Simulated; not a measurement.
# Bands of Ga₂SSe monolayer along high-symmetry lines

Ga₂SSe monolayer; a = 3.682 Å in the plane. The bands below were computed with PBE (a plane-wave cutoff of 420 eV and 18 × 18 × 1 k-points). Zero is the top of the valence band.

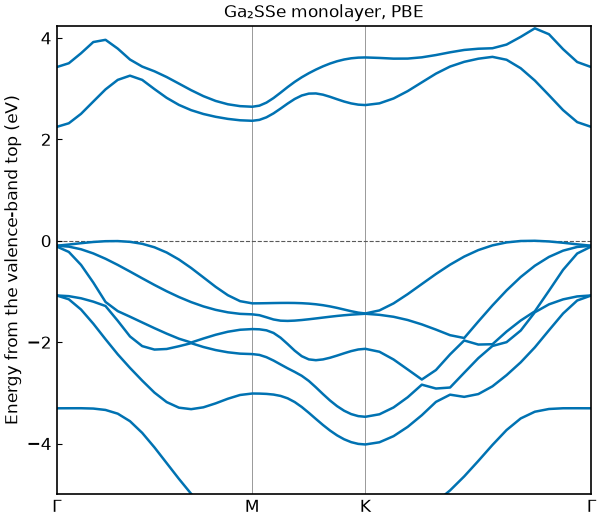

On the lines shown, the highest filled state is between Γ and K (about 25 % of the way from Γ), the lowest empty one at Γ. The gap between them is 2.25 eV and indirect; the smallest vertical gap is 2.34 eV, at Γ. Another maximum, between Γ and M (about 31 % of the way from Γ), lies only 6 meV lower. PBE as a rule gives too small a gap, so the measured one is probably larger. The run leaves out spin–orbit coupling, which splits some of these bands by up to a few tenths of an eV.

| point | highest filled (eV) | lowest empty (eV) | difference (eV) |
| --- | --- | --- | --- |
| Γ | −0.10 | 2.25 | 2.34 |
| M | −1.23 | 2.37 | 3.60 |
| K | −1.43 | 2.68 | 4.11 |

The run (SCF, bands and DOS, PBE-D3(BJ), Ga2SeS, 4 atoms, k-mesh 18×18×1, cutoff 420 eV) took 22 s on 2 threads of Arm Neoverse V2, shared host.
